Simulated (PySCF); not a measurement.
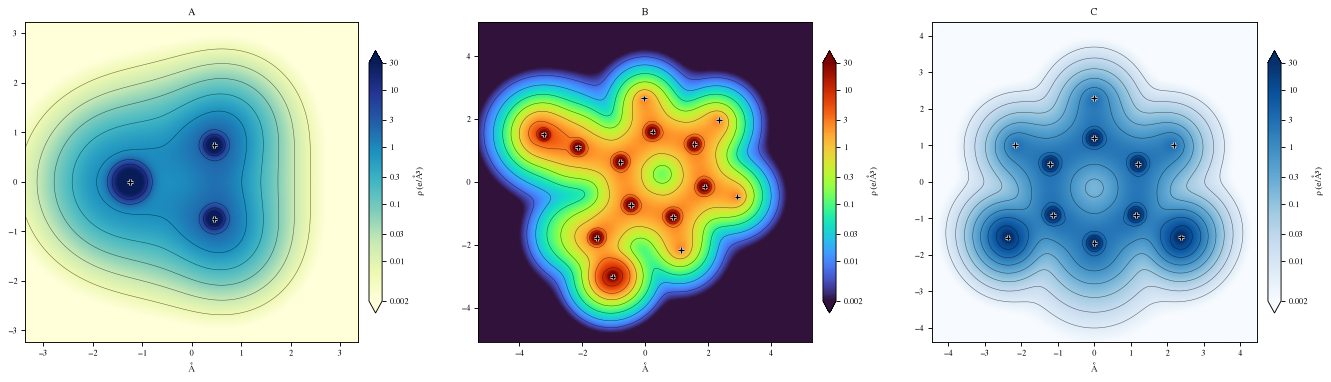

The total electron density of 3 systems, each on a plane through atoms (crosses mark nuclei in the plane).

Level of theory: PySCF, DFT single point, gas phase, functional wB97X.

System 1: C$_{8}$H$_{4}$F$_{3}$N, the plane of atoms C8, C7 and H16. Geometry: PBE0-D3(BJ)/ma-def2-SVP.

```yaml
atoms:
  - { symbol: N, position_ang: [1.1725, 3.1875, 0.6714] }
  - { symbol: C, position_ang: [0.6427, 2.1793, 0.4597] }
  - { symbol: C, position_ang: [-0.0637, 0.9584, 0.2036] }
  - { symbol: C, position_ang: [-1.4643, 0.9857, 0.2258] }
  - { symbol: C, position_ang: [-2.1919, -0.1756, -0.0156] }
  - { symbol: C, position_ang: [-1.5281, -1.3702, -0.2815] }
  - { symbol: C, position_ang: [-0.1341, -1.4064, -0.3068] }
  - { symbol: C, position_ang: [0.6041, -0.2521, -0.0664] }
  - { symbol: C, position_ang: [2.1143, -0.3005, -0.0868] }
  - { symbol: F, position_ang: [2.6268, 0.0253, 1.1044] }
  - { symbol: F, position_ang: [2.5613, -1.5216, -0.3946] }
  - { symbol: F, position_ang: [2.6185, 0.5488, -0.9863] }
  - { symbol: H, position_ang: [-1.9718, 1.9287, 0.4352] }
  - { symbol: H, position_ang: [-3.2832, -0.1442, 0.0050] }
  - { symbol: H, position_ang: [-2.0952, -2.2839, -0.4710] }
  - { symbol: H, position_ang: [0.3888, -2.3403, -0.5153] }
```

System 2: C$_{6}$H$_{3}$F$_{2}$ (SMILES FC1=C=C(F)[CH-]C=C1) (charge −1), the molecular plane. Geometry: PBE0-D3(BJ)/ma-def2-SVP.

```xyz
11

F    -2.2354   -1.5593    0.0564
C    -1.0748   -0.8025    0.0234
C    -1.3002    0.5783    0.0115
C    -0.1830    1.4165   -0.0250
C     1.0939    0.8505   -0.0451
C     1.1837   -0.5454   -0.0241
F     2.4834   -1.0236   -0.0362
C     0.1430   -1.4503    0.0108
H    -2.3166    0.9844    0.0300
H    -0.3067    2.5040   -0.0370
H     1.9938    1.4735   -0.0747
```

System 3: C$_{2}$H$_{5}$P (SMILES C1CP1), the plane of atoms C1, P3 and C2. Geometry: PBE0-D3(BJ)/def2-SVP.

```yaml
atoms:
  - { symbol: C, position_ang: [-0.6682, -0.4657, 0.0050] }
  - { symbol: C, position_ang: [0.0897, 0.8116, -0.0906] }
  - { symbol: P, position_ang: [1.0291, -0.6615, -0.7387] }
  - { symbol: H, position_ang: [-0.8446, -0.8954, 0.9949] }
  - { symbol: H, position_ang: [-1.4962, -0.6229, -0.6937] }
  - { symbol: H, position_ang: [-0.2171, 1.5328, -0.8550] }
  - { symbol: H, position_ang: [0.4453, 1.2780, 0.8322] }
  - { symbol: H, position_ang: [1.6872, -0.9593, 0.4959] }
```

> Match each panel to its system.

Panel A is system 3, C$_{2}$H$_{5}$P: the plane holds C and P. C–C (1.49 Å): ρ at the midpoint is about 1.7 e/Å³. Panel B is system 1, C$_{8}$H$_{4}$F$_{3}$N: the plane holds N, C, F and H. C–N (1.16 Å): ρ is about 3.4 e/Å³ halfway. Panel C is system 2, C$_{6}$H$_{3}$F$_{2}$: the plane holds F, C and H. C–C (1.38 Å): the density is about 2.2 e/Å³ at the midpoint.

Timing: 3 timed runs behind this (inputs of 8 to 16 atoms) needed 8.2 to 31 s of wall time each, on one thread of various AMD EPYC, Arm Neoverse and Intel Xeon processors. The hosts were shared with other jobs, which can slow a run.
